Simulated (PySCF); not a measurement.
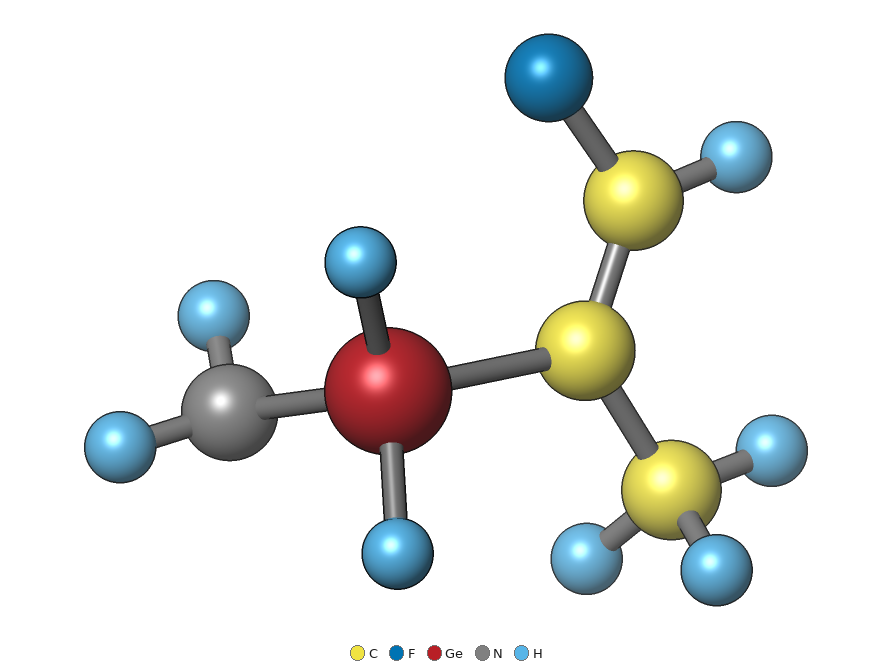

Rendered structure (ball-and-stick style).

The geometry was computed by an optimisation with GFN2-xTB. No frequency run is at hand to confirm it as a minimum.

Identify the structure.

Formula C₃H₈FGeN. SMILES: `C/[C](=C/F)[GeH2][NH2]`. Among its groups: alkene, C–F bond. This geometry has C1 symmetry. Coordination: 1 C tetrahedral; 2 C trigonal planar; 1 Ge tetrahedral; 1 N trigonal pyramidal.

The parts below concern this one geometry. Atoms keep their numbers from picture to picture.

### Geometry

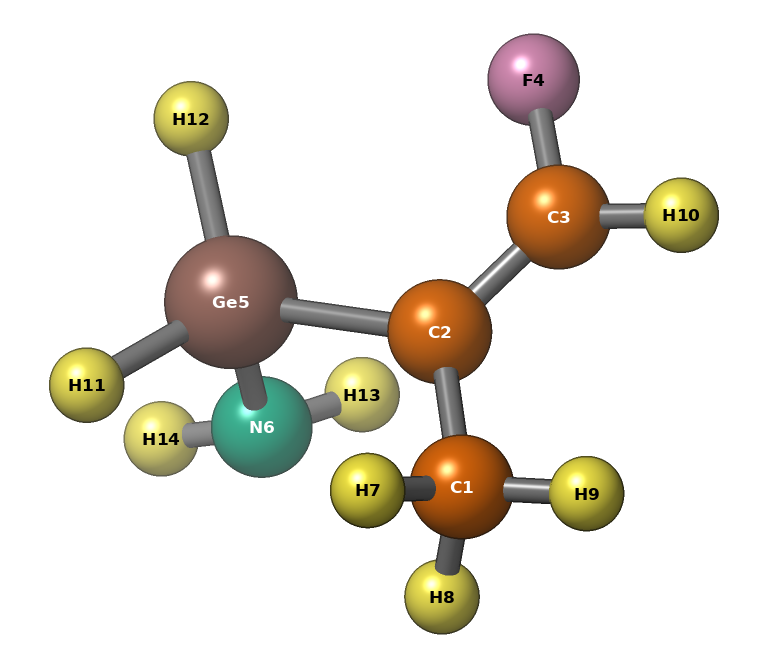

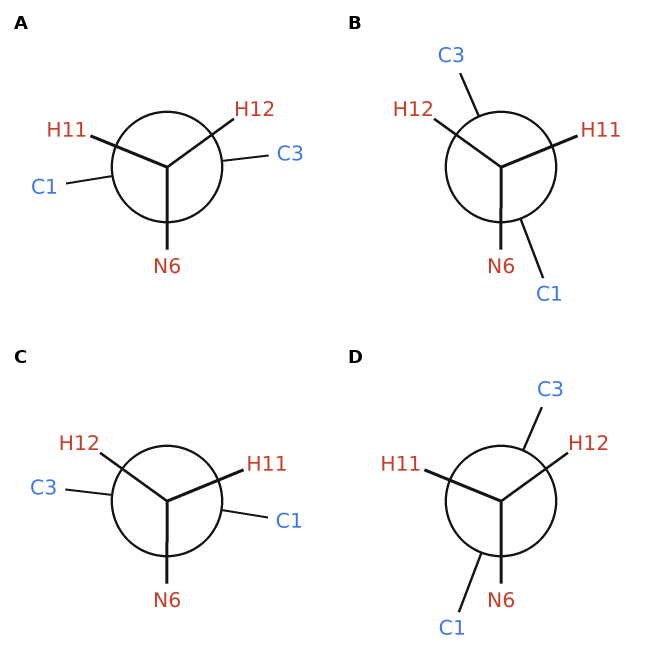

Depth is shown by fading: the farther an atom, the more it takes the colour of the background. Bonds that would overlap in a projection are set slightly apart. No frequency run is at hand to confirm it as a minimum.

Which Newman projection shows the view along Ge5–C2, with Ge5 in front?

Answer. C. The torsion angle N6–Ge5–C2–C1 is −81°, about perpendicular.

### Electronic properties

No frequency run is at hand to confirm it as a minimum. Level of theory: B3LYP/pcJ-1 (pcSseg-1 on Ge), gas phase (PySCF 2.14.0).

Estimate the HOMO energy (Kohn–Sham orbital).

Answer. −6.83 eV.

Give the LUMO energy (Kohn–Sham orbital) at this level.

Answer. −0.15 eV.

What is the dipole moment?

Answer. 0.75 D.

### Spin–spin coupling

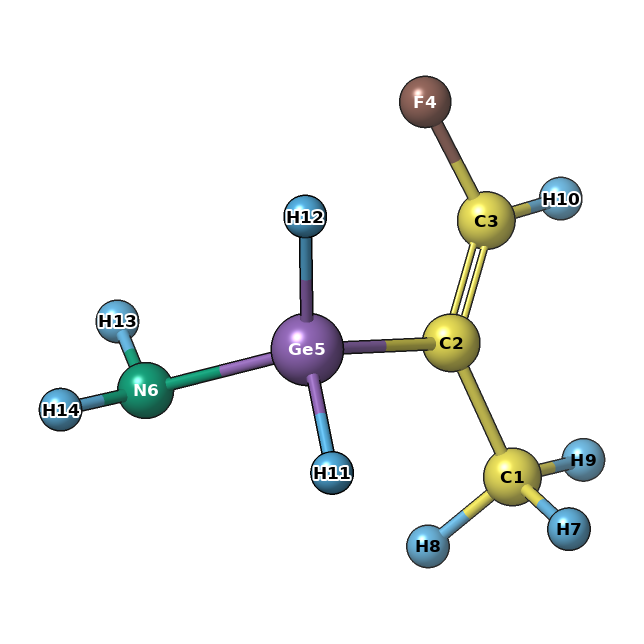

No frequency run is at hand to confirm it as a minimum. Method: B3LYP/pcJ-1 (pcSseg-1 on Ge) indirect spin-spin coupling, non-relativistic, gas phase (PySCF 2.14.0). Isotopes: 13C, 19F, 1H, 15N.

Give the spin–spin coupling constants of these pairs, with the number of bonds between them: C3/F4, N6/H13, N6/H14, C2/N6, C2/F4, F4/H10, N6/H11, N6/H12, C1/F4, C3/N6.

```tsv
pair	bonds apart	J (Hz)
C3, F4	1	−306.9
N6, H13	1	−71.6
N6, H14	1	−71.5
C2, N6	2	−3.8
C2, F4	2	25.8
F4, H10	2	97.3
N6, H11	2	−9.5
N6, H12	2	0.7
C1, F4	3	9.7
C3, N6	3	−0.7
```

Density functionals are unreliable for couplings to fluorine, so those rows may be far off.

### Quadrupole coupling

No frequency run is at hand to confirm it as a minimum. Electric field gradients from the ground-state density, B3LYP/pcJ-1 (pcSseg-1 on Ge) (PySCF 2.14.0), non-relativistic apart from any core potentials.

Give the largest field-gradient component, the quadrupole coupling constant and the asymmetry for 73Ge at Ge5 (Q = −196 mb), 14N at N6 (Q = 20.44 mb), 2H at H7 (Q = 2.86 mb), 2H at H8 (Q = 2.86 mb).

```json
{"atom": "Ge5", "V_zz (a.u.)": "0.585", "e²qQ/h (MHz)": "−26.9", "η": "0.95"}
{"atom": "N6", "V_zz (a.u.)": "−0.984", "e²qQ/h (MHz)": "−4.73", "η": "0.18"}
{"atom": "H7", "V_zz (a.u.)": "0.299", "e²qQ/h (MHz)": "0.201", "η": "0.04"}
{"atom": "H8", "V_zz (a.u.)": "0.297", "e²qQ/h (MHz)": "0.200", "η": "0.03"}
```

The geometry is semi-empirical. Around Ge such bond lengths and angles can be off by a tenth of an ångström or more and by several degrees, and values that hang on the shape move with them.

Time and hardware: the PySCF run behind this (14 atoms in its input) needed 66 s of wall time on one thread of Arm Neoverse V1, with a peak memory of 1.1 GiB. The host was shared, so the time is rough.
